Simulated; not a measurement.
# BH$_{6}$N$_{3}$···HF: what the fields show

The calculation's input:

```
crystal:
  periodic: [false, false, false]
  atoms:
    - { symbol: B, position_ang: [0.0, 0.0, 0.0] }
    - { symbol: "N", position_ang: [0.0, 0.0, 1.9] }
    - { symbol: H, position_ang: [-0.877, -0.2713, 2.43] }
    - { symbol: H, position_ang: [0.877, 0.2713, 2.43] }
    - { symbol: "N", position_ang: [1.3423, 0.0, -0.775] }
    - { symbol: H, position_ang: [1.8089, -0.9179, -1.0268] }
    - { symbol: H, position_ang: [1.7937, 0.9179, -1.0532] }
    - { symbol: "N", position_ang: [-1.3423, 0.0, -0.775] }
    - { symbol: H, position_ang: [-2.0112, -0.8164, -0.6764] }
    - { symbol: H, position_ang: [-1.5914, 0.8164, -1.4036] }
    - { symbol: F, position_ang: [-0.4713, 1.4633, 0.5108] }
    - { symbol: H, position_ang: [-0.3323, 1.0318, 1.5229] }
basis:
  gaussian: { orbitals: "6-31G*" }
hamiltonian:
  xc: r2scan
relax:
  f_tol: 0.15
  max_steps: 25
  restrain:
    - { distance: [0, 10], at: 2.52, k: 30.0 }
    - { distance: [11, 1], at: 2.26, k: 30.0 }
    - { distance: [0, 1], at: 1.55, k: 30.0 }
    - { distance: [11, 10], at: 0.92, k: 30.0 }
output:
  orbitals: {}
```

Launched as:

```sh
dft run input.yaml --threads 2 --pin off --max-ram 3072MiB --backend cpu --events-out ev --progress --plain --runs-dir out
```

The fields are those of the run's last geometry, not of the input's.

Not at a stationary point (largest force 1.4 eV/Å).

All numbers below come from RKS r2SCAN/6-31G*.

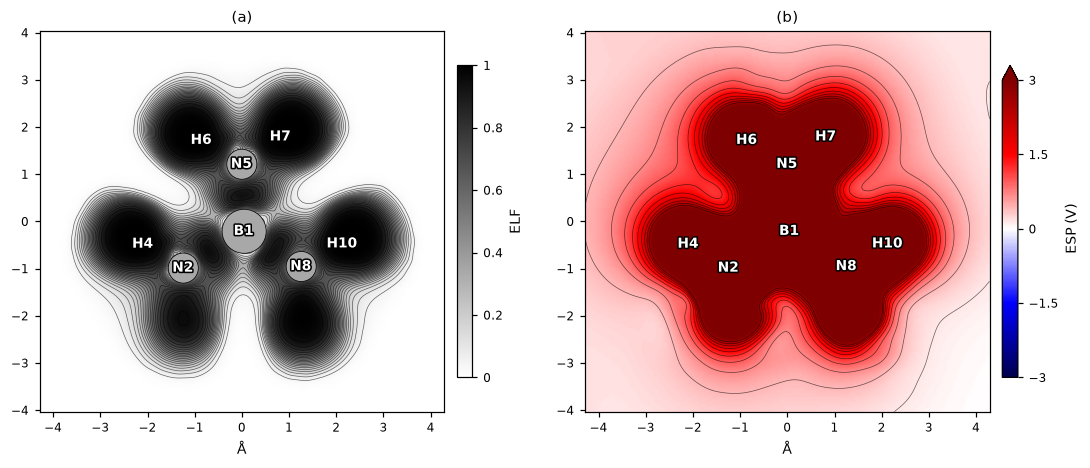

Figure 1. (a) ELF; (b) electrostatic potential on the plane of atoms B1, N5 and H7. Grey discs cover the atomic cores in the ELF map.

What does the map show?

The plane passes through B, N and H nuclei. B–N (1.42 Å): the ELF peaks at about 0.95 between the atoms, as expected for a polar covalent bond. B–N (1.51 Å): the ELF peaks at about 0.95 between the atoms; a polar covalent bond. N–H (1.01 Å): the ELF climbs to about 1 towards the hydrogen, as it does in any bond to H (a covalent bond by its length). The potential has no marked negative region in this plane.

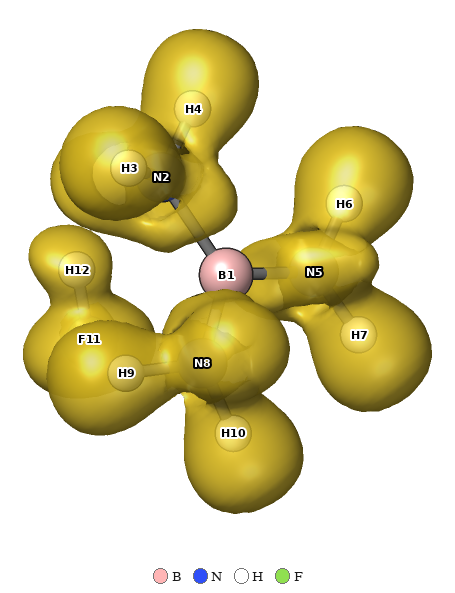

Figure 2. Isosurface of the electron localisation function at 0.75 (yellow), seen at a tilt. Only the valence region is drawn (cores and ρ < 0.01 e/Å³ removed).

What do the ELF domains correspond to?

At this value the surface marks out one joined region spread over several atoms (F, H), in which their bonds and any lone pairs are merged and three joined regions spread over several atoms (H, N), in which their bonds and any lone pairs are merged. Along the contacts the grid gives the following. B1···F11 (2.54 Å): the ELF dips to about 0.05 between them.

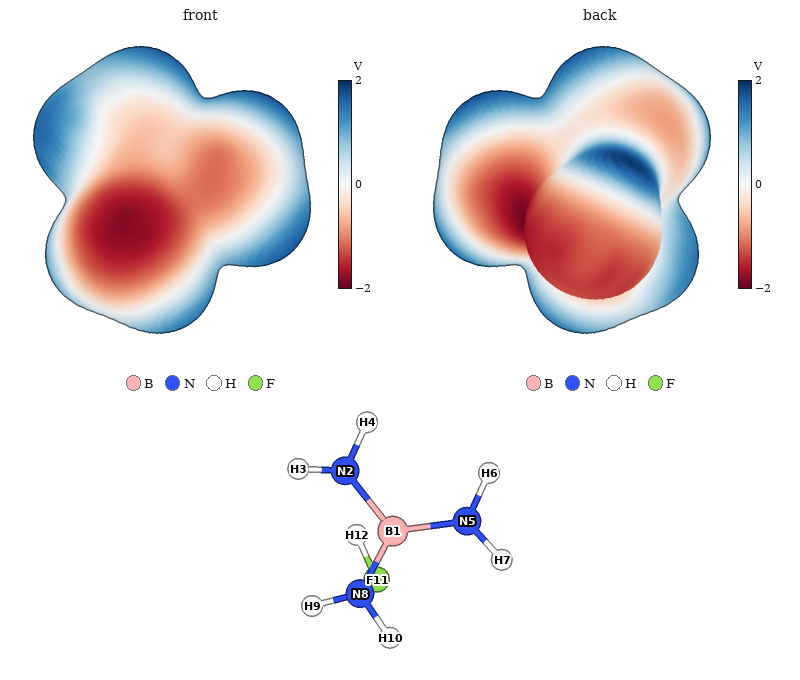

Figure 3. The electrostatic potential painted on the density surface at 0.002 e/bohr³, seen from the front and from behind; red is negative and blue positive. The bare structure is drawn below in the same view.

Which sites attract a positive test charge, and which a negative one?

A positive charge is drawn to the negative regions and a negative charge to the positive ones. The most negative region (about −1.8 V) lies over N5, N8 and F11, the most positive (about +1.8 V) over H12.

A run of the r2SCAN/6-31G* relaxation behind this (12 atoms in its input) took 63 s (wall time) on 2 threads of Arm Neoverse V1, with a peak memory of 0.15 GiB. The host was shared with other jobs. The program was a development build.
